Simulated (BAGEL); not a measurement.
**HF/6-31G(d) (density fitting with qzvpp-jkfit, spherical functions) run of CuAsH4 (Cu(AsH3)H)**

What is the energy change on altering one bond length of CuAsH4 (Cu(AsH3)H) at HF/6-31G* (density fitting with qzvpp-jkfit, spherical functions)? 

The results are computed with BAGEL 1.2.2.

8 further runs of the same task are left out: 8 that didn't finish.

### 1 The molecule

CuAsH4: 6 atoms, total charge 0, spin state singlet. As SMILES, `[H][Cu]<-[AsH3]`. The shape comes from GFN2-xTB, which is rough for such elements, and wasn't checked as a minimum.

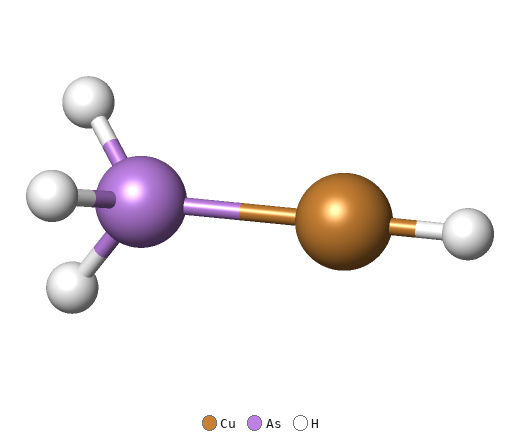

The structure, seen from a chosen angle (copper orange, arsenic purple, hydrogen white).

### 2 The energy at HF/6-31G(d) (density fitting with qzvpp-jkfit, spherical functions)

The input, input.json:

```json
{ "bagel": [

{
  "title": "molecule",
  "basis": "6-31gs.json",
  "df_basis": "qzvpp-jkfit",
  "angstrom": true,
  "geometry": [
    { "atom": "Cu", "xyz": [       0.000720,       0.011210,      -1.762850 ] },
    { "atom": "As", "xyz": [      -0.007810,      -0.015110,       0.629670 ] },
    { "atom": "H", "xyz": [       0.775190,      -0.970950,       1.450720 ] },
    { "atom": "H", "xyz": [      -1.221000,      -0.199010,       1.465190 ] },
    { "atom": "H", "xyz": [       0.442060,       1.142740,       1.440560 ] },
    { "atom": "H", "xyz": [       0.010840,       0.031110,      -3.223300 ] }
  ]
},

{
  "title": "hf"
},

{
  "title": "print",
  "file": "orbitals.molden",
  "orbitals": true
}

]}
```

The basis set 6-31G* is read from a file made from the Basis Set Exchange's data (not shown).

The run is started by

```bash
$ BAGEL_NUM_THREADS=1 BAGEL input.json > input.out
```

Standard output:

```text
* using 1 threads per process

  ===============================================================
  ===============================================================

  *** Geometry ***

  { "atom" : "Cu", "xyz" : [      0.001361,      0.021184,     -3.331304 ] },
  { "atom" : "As", "xyz" : [     -0.014759,     -0.028554,      1.189904 ] },
  { "atom" : "H", "xyz" : [      1.464897,     -1.834830,      2.741463 ] },
  { "atom" : "H", "xyz" : [     -2.307356,     -0.376074,      2.768808 ] },
  { "atom" : "H", "xyz" : [      0.835372,      2.159466,      2.722264 ] },
  { "atom" : "H", "xyz" : [      0.020485,      0.058789,     -6.091154 ] },

  Number of auxiliary basis functions:      602

  Since a DF basis is specified, we compute 2- and 3-index integrals:
    o Being stored without compression. Storage requirement is 0.026 GB

  Number of basis functions:       74
  Number of electrons      :       66

    * METHOD: MOLECULE                             0.43

  *** RHF ***

  === Nuclear Repulsion ===
   276.4382092195

      * DIIS with orbital gradients will be used.

  === RHF iteration (6-31gs.json) ===
      0      -3874.37639554          0.03227657           0.13
      1      -3870.81669645          0.11012255           0.13
      2      -3874.77766486          0.00416756           0.13
      3      -3874.78972013          0.00122382           0.13
      4      -3874.79117683          0.00058313           0.13
      5      -3874.79157217          0.00027169           0.13
      6      -3874.79172354          0.00010593           0.13
      7      -3874.79175674          0.00002126           0.13
      8      -3874.79175807          0.00000909           0.13
      9      -3874.79175812          0.00000288           0.13
     10      -3874.79175813          0.00000057           0.13
     11      -3874.79175813          0.00000022           0.13
     12      -3874.79175813          0.00000010           0.13
     13      -3874.79175813          0.00000004           0.13
     14      -3874.79175813          0.00000002           0.13
     15      -3874.79175813          0.00000001           0.13
    * SCF iteration converged.

    * Permanent dipole moment:
           (    0.013145,     0.031592,    -2.503856) a.u.

    * METHOD: HF                                   2.42

    * METHOD: PRINT                                0.01

  ===============================================================
```

Run time: 3.3 s. Hardware: 1 thread of Arm Neoverse V2, shared host; peak memory 0.13 GiB.

### 3 The distorted shape

The input, job.json:

```json
{ "bagel" : [

{
  "title" : "molecule",
  "basis" : "6-31gs.json",
  "df_basis" : "qzvpp-jkfit",
  "angstrom" : true,
  "geometry" : [
    { "atom" : "Cu", "xyz" : [    0.182718,    0.038798,   -1.888192 ] },
    { "atom" : "As", "xyz" : [    0.174188,    0.012478,    0.504328 ] },
    { "atom" : "H", "xyz" : [    0.957188,   -0.943362,    1.325378 ] },
    { "atom" : "H", "xyz" : [   -1.221000,   -0.199010,    1.465190 ] },
    { "atom" : "H", "xyz" : [    0.624058,    1.170328,    1.315218 ] },
    { "atom" : "H", "xyz" : [    0.192838,    0.058698,   -3.348642 ] }
  ]
},
{ "title" : "hf" },
{ "title" : "print", "file" : "orbitals.molden", "orbitals" : true }

]}
```

The basis set 6-31G* is read from a file made from the Basis Set Exchange's data (not shown).

The run is started by

```bash
$ BAGEL_NUM_THREADS=1 BAGEL job.json > job.out
```

Standard output:

```text
* using 1 threads per process

  ===============================================================
  ===============================================================

  *** Geometry ***

  { "atom" : "Cu", "xyz" : [      0.345287,      0.073318,     -3.568166 ] },
  { "atom" : "As", "xyz" : [      0.329168,      0.023580,      0.953042 ] },
  { "atom" : "H", "xyz" : [      1.808823,     -1.782696,      2.504601 ] },
  { "atom" : "H", "xyz" : [     -2.307356,     -0.376074,      2.768808 ] },
  { "atom" : "H", "xyz" : [      1.179299,      2.211599,      2.485402 ] },
  { "atom" : "H", "xyz" : [      0.364411,      0.110923,     -6.328016 ] },

  Number of auxiliary basis functions:      602

  Since a DF basis is specified, we compute 2- and 3-index integrals:
    o Being stored without compression. Storage requirement is 0.026 GB

  Number of basis functions:       74
  Number of electrons      :       66

    * METHOD: MOLECULE                             0.43

  *** RHF ***

  === Nuclear Repulsion ===
   274.6388002346

      * DIIS with orbital gradients will be used.

  === RHF iteration (6-31gs.json) ===
      0      -3874.36359810          0.03227528           0.14
      1      -3870.03089036          0.11641071           0.13
      2      -3874.76401137          0.00413478           0.13
      3      -3874.77749620          0.00125960           0.13
      4      -3874.77903694          0.00060224           0.13
      5      -3874.77947054          0.00028210           0.13
      6      -3874.77963973          0.00011189           0.13
      7      -3874.77967781          0.00003058           0.13
      8      -3874.77967969          0.00000966           0.13
      9      -3874.77967975          0.00000483           0.13
     10      -3874.77967976          0.00000072           0.13
     11      -3874.77967976          0.00000033           0.13
     12      -3874.77967976          0.00000017           0.13
     13      -3874.77967976          0.00000007           0.13
     14      -3874.77967976          0.00000003           0.13
     15      -3874.77967976          0.00000001           0.13
    * SCF iteration converged.

    * Permanent dipole moment:
           (   -0.088969,     0.015464,    -2.427585) a.u.

    * METHOD: HF                                   2.43

    * METHOD: PRINT                                0.01

  ===============================================================
```

It took 3.3 s on 1 thread of Arm Neoverse V2, shared host; peak memory 0.13 GiB.

### 4 Outcome

Level: HF/6-31G* (density fitting with qzvpp-jkfit, spherical functions).

```
                                                          quantity           value
                                         first shape: total energy  -3874.79176 Eh
                                        first shape: dipole moment          6.36 D
                                          first shape: HOMO energy        -8.03 eV
                                          first shape: LUMO energy         1.89 eV
                                        first shape: HOMO–LUMO gap         9.92 eV
                                     distorted shape: total energy  -3874.77968 Eh
                                    distorted shape: dipole moment          6.17 D
                                      distorted shape: HOMO energy        -8.08 eV
                                      distorted shape: LUMO energy         1.56 eV
                                    distorted shape: HOMO–LUMO gap         9.64 eV
energy change with the As2–H4 bond stretched from 1.485 to 1.707 Å        0.329 eV
```

In words: With the As2–H4 bond stretched from 1.485 to 1.707 Å the energy rises by 0.33 eV (31.7 kJ/mol). The first shape isn't relaxed at this level, so the change isn't measured from a minimum.
